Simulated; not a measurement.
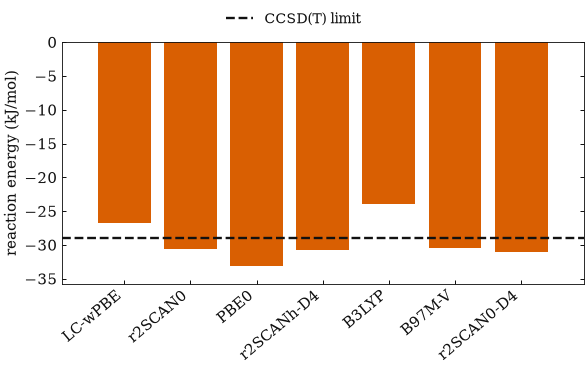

Electronic reaction energy of CH₇AlN₂ (C[NH][AlH][NH2]) + H₂S (S) → CH₆AlNS (C[NH][AlH][SH]) + NH₃ (N) (SMILES in brackets) at several levels (functionals in def2-TZVPP unless a basis is named), isolated molecules at PBE0-D4 triple-zeta geometries, minima by their frequencies, no zero-point or thermal terms. The line is frozen-core CCSD(T) at the basis limit (MP2 extrapolated from triple and quadruple zeta, plus CCSD(T) less MP2 in a smaller set). No dispersion term is added to LC-wPBE, r2SCAN0, PBE0 and B3LYP.

> Which level comes closest to the line (CCSD(T) limit), and which misses most?

Closest B97M-V (−30.5 kJ/mol), against −29.0 kJ/mol; farthest B3LYP (−24.0 kJ/mol).

> What range do the values span, the line included?

From −33.1 kJ/mol (PBE0) to −24.0 kJ/mol (B3LYP).

Known limits of this run: one conformer of each flexible molecule.
